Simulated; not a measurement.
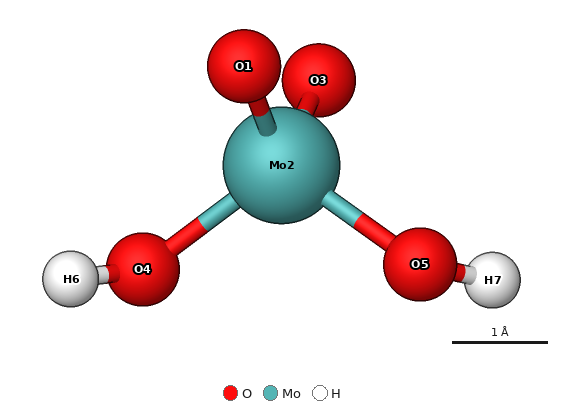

The input geometry (ball-and-stick view, seen on its broad side; atoms are numbered from 1 in the order of the input). Sticks mark near contacts. Bond lengths as drawn: H–O 0.96 Å and Mo–O 1.68 to 1.87 Å.

**Single-point calculation, with input and output: MoH$_{2}$O$_{4}$**

System: MoH$_{2}$O$_{4}$, multiplicity 4, SMILES [O]=[Mo](=[O])([OH])[OH].
Method: UKS PBE0/def2-TZVPD.

The geometry comes from this level: PBE0-D4/def2-TZVP.

## Input file
```yaml
crystal:
  periodic: [false, false, false]
  atoms:
    - {symbol: O, position_ang: [-0.418637, -1.874271, -0.110034]}
    - {symbol: Mo, position_ang: [0.098953, -0.310194, 0.194938]}
    - {symbol: O, position_ang: [1.086020, -0.310168, 1.548803]}
    - {symbol: O, position_ang: [-1.370679, 0.797750, 0.522529]}
    - {symbol: O, position_ang: [1.050229, 0.308637, -1.290588]}
    - {symbol: H, position_ang: [-2.274681, 0.549738, 0.311996]}
    - {symbol: H, position_ang: [1.889993, 0.770510, -1.223344]}
basis:
  gaussian: {orbitals: def2-TZVPD}
magnetization: {spin_polarized: true, initial_magnetization: 3}
hamiltonian: {xc: {name: PBE0}, pseudopotentials: {relativity: scalar}}
output: {forces: true}
```

Hardware: 4 threads of Arm Neoverse V1, 23 GiB of memory available, shared host.

Run as:
```bash
dft run in.yaml --threads 4 --pin off --events-out ev --progress --plain --max-ram 10444MiB
```

## What the program printed
```
Error: a molecule whose nuclei and cores have a total charge of 48 cannot have a net charge of 0 together with 3 unpaired electrons
```

## What the run reported

| quantity | value |
| --- | --- |
| outcome | refused by the program |

## What went wrong

This input holds a deliberate fault: the charge and multiplicity don't fit the number of electrons. The program refused the input: “a molecule whose nuclei and cores have a total charge of 48 cannot have a net charge of 0 together with 3 unpaired electrons”

The run behind this (7 atoms in its input) lasted 0.05 s of wall time on 4 threads of Arm Neoverse V1. The machine was shared, and the program was a development build.
